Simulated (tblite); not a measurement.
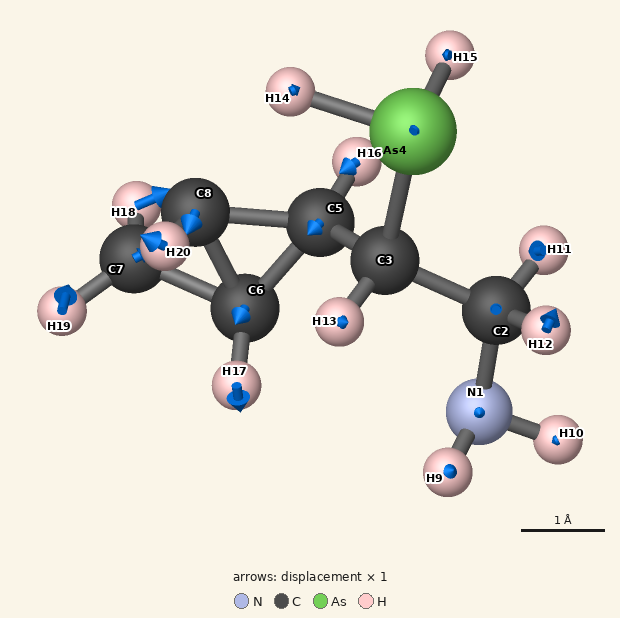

This is a relaxation of C$_{6}$H$_{12}$AsN. The starting structure is drawn; blue arrows show the displacements, at their true length. The two geometries are superimposed by the best rigid fit.

A ball-and-stick model, seen at a tilt.

Theory: GFN2-xTB geometry optimisation, gas phase in tblite 0.8.0. 

### Describe the change and its energy.

The atom that moves furthest after the best rigid fit is H19 (0.55 Å). By element the largest moves are H 0.55 Å, C 0.39 Å, As 0.10 Å, N 0.09 Å. Among the contacts that change: As4–H15 1.572 → 1.503 Å, As4–H14 1.562 → 1.500 Å, C6–C8 1.536 → 1.484 Å, N1–H10 1.057 → 1.014 Å. Bond angles that change, for instance: C6–C8–H20 107.9° → 134.1°, C8–C6–H17 109.1° → 135.0°, C7–C8–H20 112.0° → 131.7°. After 91 geometry steps the energy has fallen by 127.5 kJ/mol. The run took 1.1 s on 1 thread of Arm Neoverse N1, with other jobs on the host.
